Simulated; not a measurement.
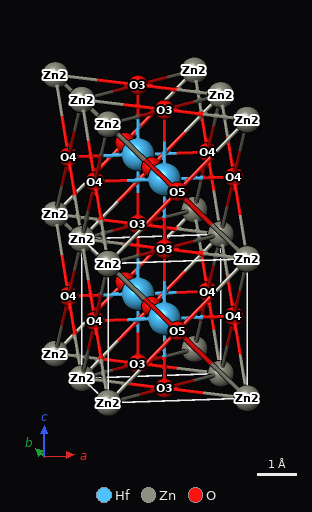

A crystal of HfZnO$_{3}$ (a generated structure, set up in Pm-3m) (coarse preliminary run), before the relaxation. Style: ball-and-stick. Shown: the cell of the calculation, repeated 1 × 2 × 2 with one cell outlined, slightly off an axis.

Theory: DFT PBEsol, scalar-relativistic, plane waves, PAW.

The input:
```yaml
crystal:
  lattice:
    - [3.6506380282, 0.0, 0.0]
    - [0.0, 3.6506380282, 0.0]
    - [0.0, 0.0, 3.6506380282]
  atoms:
    - { symbol: Hf, position: [0.5, 0.5, 0.5] }
    - { symbol: Zn, position: [0.0, 0.0, 0.0] }
    - { symbol: O, position: [0.5, 0.5, 0.0] }
    - { symbol: O, position: [0.0, 0.5, 0.5] }
    - { symbol: O, position: [0.5, 0.0, 0.5] }
basis:
  ecutwfc: 420
kpoints:
  mp_grid: { grid: [6, 6, 6] }
hamiltonian:
  xc: pbesol
scf:
  occupations: { method: gaussian, width: 0.1 }
output:
  forces: true
  stress: true
  eigenvalues: true
relax:
  adjacent_minimum: "off"
  f_tol: 0.05
  max_steps: 80
  cell: { stress_tol: 0.5 }
```

### What does the optimiser find from here?

The atoms keep their places relative to the cell (all moves are under 0.005 Å). Cell: a = b = c 3.651 → 4.046 Å (+10.8 %). Volume +36.1 %. Near-neighbour distances that change, for instance: Zn2–O3 2.581 → 2.861 Å, Hf1–O3 1.825 → 2.023 Å. The space group stays Pm-3m (No. 221). After 6 accepted moves (8 points after the start) the energy has fallen by 850 meV per atom. All forces vanish by symmetry, so only the cell relaxes. Pressure: 100.93 GPa at the start and 0.09 GPa at the end. At 2 points the geometry stayed and the basis and grid were re-selected for the new cell (energy shift of 58.4 meV per atom at most each time).

Final geometry:

```
Hf Zn O
1.0
     4.04606    0.00000    0.00000
     0.00000    4.04606    0.00000
     0.00000    0.00000    4.04606
Hf Zn O
1 1 3
Direct
  0.50000 0.50000 0.50000
  0.00000 0.00000 0.00000
  0.50000 0.50000 0.00000
  0.00000 0.50000 0.50000
  0.50000 0.00000 0.50000
```

The end point in the same view:

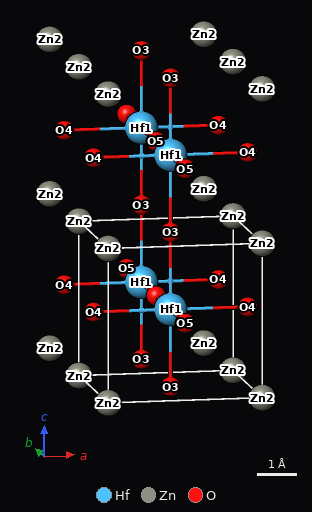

Time and hardware: the PBEsol cell relaxation behind this (5 atoms in its input) took 25 s of wall time on one thread (processor not recorded). The program was a development build.
